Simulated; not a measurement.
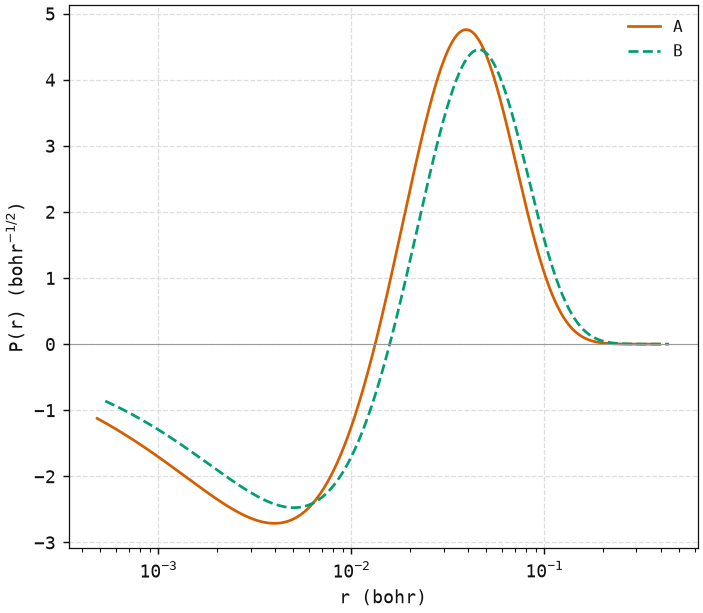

Two nuclei with the same 16 electrons, [Ne] 3s2 3p4, were computed: Am⁷⁹⁺; Rf⁸⁸⁺. Level of theory: scalar-relativistic Kohn-Sham, SCAN, spin-unpolarised, spherical densities, finite nucleus. Computed with the in-house radial solver.

The plot shows P(r) = r R(r) of the 2s orbital in both runs (large components where relativistic).

> Which curve belongs to which run?

A is Rf⁸⁸⁺ (⟨r⟩ = 0.0467 bohr, eigenvalue −39.60 keV); B is Am⁷⁹⁺ (⟨r⟩ = 0.0541 bohr, eigenvalue −30.93 keV). The larger nuclear charge pulls the orbital in.

Run times: of two timed runs behind this, the shorter took 0.06 s of wall time and the longer 0.07 s, on one thread (processor not recorded).
